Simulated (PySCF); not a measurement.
## NMR shielding calculation, with input and output: C5H10Cl2

- system: C5H10Cl2 (1,2-dichloropentane)
- method: GIAO X3LYP/MINI NMR shielding, non-relativistic, gas phase (PySCF 2.14.0)

The geometry comes from this level: GFN2-xTB. It belongs to a series of runs on one base structure; here: X3LYP/MINI; guess atom. Figures and captions count atoms from 1; the log counts them from 0 in places.

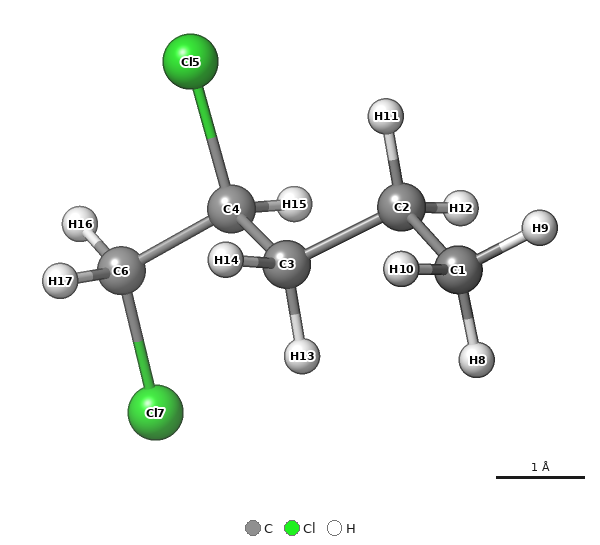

Figure 1. The input geometry (ball-and-stick view, seen at a tilt; atoms are numbered from 1 in the order of the input).

### The input
```
{"job": {"kind": "nmr", "xc": "X3LYP", "basis": "MINI", "pop": true, "scf": {"guess": "atom"}}, "charge": 0, "multiplicity": 1}
C      2.463169    -0.613004    -0.057662
C      1.320253     0.393573    -0.042998
C     -0.006235    -0.278424     0.304637
C     -1.186188     0.679610     0.237726
Cl    -1.018443     1.947754     1.496045
C     -2.522799     0.001399     0.487774
Cl    -2.897344    -1.125497    -0.840123
H      2.279759    -1.387382    -0.799209
H      3.400785    -0.120002    -0.301110
H      2.567771    -1.087746     0.915174
H      1.531447     1.176187     0.687276
H      1.239038     0.865654    -1.024518
H     -0.196206    -1.089194    -0.402639
H      0.052154    -0.709103     1.306562
H     -1.200367     1.206054    -0.720413
H     -3.332884     0.729930     0.525492
H     -2.500907    -0.577781     1.411356
```

The first line tells a small driver script what to run in PySCF; the rest is the geometry in Å.

Hardware: 1 CPU thread, shared host.

Command:
```bash
OMP_NUM_THREADS=1 python <driver script> task.json out
```

### Log
```
final grid: 133256 points
cycle   1  E = -1110.6324097926  dE =  1.708e+00  |g| = 2.482e-01  |ddm| = 5.560e+00
cycle   2  E = -1110.6291493696  dE =  3.260e-03  |g| = 2.906e-01  |ddm| = 1.064e+00
cycle   3  E = -1110.6585261680  dE = -2.938e-02  |g| = 1.540e-02  |ddm| = 5.385e-01
cycle   4  E = -1110.6585968387  dE = -7.067e-05  |g| = 7.356e-03  |ddm| = 4.192e-02
cycle   5  E = -1110.6586155006  dE = -1.866e-05  |g| = 6.976e-04  |ddm| = 1.494e-02
cycle   6  E = -1110.6586157026  dE = -2.020e-07  |g| = 2.157e-04  |ddm| = 1.889e-03
cycle   7  E = -1110.6586157184  dE = -1.578e-08  |g| = 2.446e-05  |ddm| = 4.178e-04
cycle   8  E = -1110.6586157186  dE = -1.965e-10  |g| = 7.031e-06  |ddm| = 5.390e-05
converged SCF energy = -1110.6586157186

GIAO shielding tensors (ppm)
atom      isotropic    diamagn.    paramagn.     s11        s22        s33       span
  0 C      199.823     236.789     -36.966    192.625    195.730    211.114     18.489
  1 C      196.515     231.456     -34.941    188.014    197.956    203.577     15.564
  2 C      185.565     230.493     -44.927    173.760    183.035    199.900     26.140
  3 C      172.413     229.242     -56.829    156.110    170.869    190.262     34.152
  4 Cl     813.686    1140.576    -326.890    653.885    713.345   1073.827    419.942
  5 C      176.725     235.972     -59.248    157.084    179.089    194.001     36.917
  6 Cl     892.256    1139.479    -247.223    736.343    859.376   1081.050    344.707
  7 H       29.820      24.316       5.504     23.832     28.167     37.460     13.628
  8 H       29.424      27.894       1.530     23.151     25.868     39.251     16.100
  9 H       29.856      25.422       4.434     24.003     27.992     37.575     13.572
 10 H       29.059      25.617       3.442     20.766     31.730     34.680     13.914
 11 H       29.671      24.378       5.292     22.460     30.284     36.269     13.809
 12 H       29.012      22.080       6.932     19.991     32.878     34.168     14.176
 13 H       29.847      24.689       5.158     23.895     30.935     34.712     10.818
 14 H       28.228      23.232       4.997     24.681     26.656     33.347      8.666
 15 H       27.892      29.252      -1.360     19.509     28.549     35.617     16.108
 16 H       28.334      25.125       3.209     22.200     28.477     34.326     12.126
```

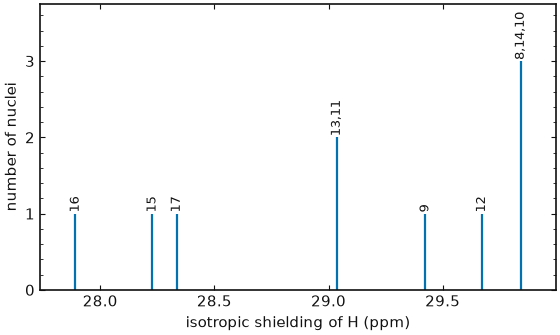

Figure 2. Isotropic shieldings of the hydrogen nuclei in this fixed geometry, labelled by atom number; shielding grows to the right, so chemical shift grows to the left. The least shielded is H16 (27.9 ppm), the most shielded H10 (29.9 ppm).

### Results in brief

```json
{"quantity": "outcome", "value": "converged"}
{"quantity": "total energy", "value": "−1110.658616 hartree"}
{"quantity": "HOMO", "value": "−8.88 eV"}
{"quantity": "LUMO", "value": "−0.51 eV"}
{"quantity": "dipole moment", "value": "0.45 D"}
{"quantity": "isotropic shielding, C", "value": "172.4 to 199.8 ppm"}
{"quantity": "isotropic shielding, Cl", "value": "813.7 to 892.3 ppm"}
{"quantity": "isotropic shielding, H", "value": "27.9 to 29.9 ppm"}
{"quantity": "wall time", "value": "6.2 s"}
{"quantity": "peak memory", "value": "0.46 GiB"}
```

Settings chosen away from the usual ones: X3LYP/MINI; guess atom.

Hardware: one thread of Intel Xeon Platinum 8488C. The machine was shared with other jobs.
